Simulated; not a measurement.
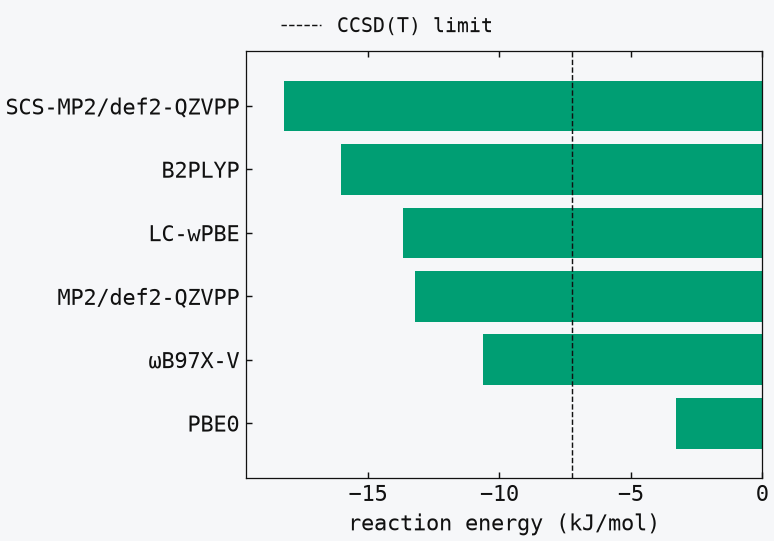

Electronic reaction energy of C₂H₈AlGaO (CO[CH2][AlH][GaH2]) + NH₃ (N) → GaNH₄ ([NH2][GaH2]) + C₂H₇AlO (CO[CH2][AlH2]) (SMILES in brackets) at several levels (functionals in def2-TZVPP unless a basis is named), isolated molecules at PBE0-D4 triple-zeta geometries, minima by their frequencies, no zero-point or thermal terms. The line is frozen-core CCSD(T) at the basis limit (MP2 extrapolated from triple and quadruple zeta, plus CCSD(T) less MP2 in a smaller set). B2PLYP holds a correlation term that converges slowly with the basis, so part of the distance to the limit is basis error. No dispersion term is added to B2PLYP, LC-wPBE and PBE0. The distance of SCS-MP2/def2-QZVPP and MP2/def2-QZVPP to the limit includes basis error.

### What do zero-point energy and temperature add?

Zero-point change −10.3 kJ/mol; at 298.15 K and 1 bar the CCSD(T) limit plus thermal terms gives an enthalpy of reaction of −19.4 and a free energy of −25.3 kJ/mol (harmonic PBE0-D4 modes, ideal gas).

### Give the values.

```csv
level,kJ/mol,less CCSD(T) limit
SCS-MP2/def2-QZVPP,−18.2,−11.0
B2PLYP,−16.0,−8.8
LC-wPBE,−13.7,−6.4
MP2/def2-QZVPP,−13.2,−6.0
ωB97X-V,−10.6,−3.4
PBE0,−3.3,3.9
CCSD(T) limit,−7.2,0.0
```

Known limits of this run: no scalar relativity up to krypton; outer-core shells are correlated without core-valence functions, which makes the correlated values less sure; one conformer of each flexible molecule.
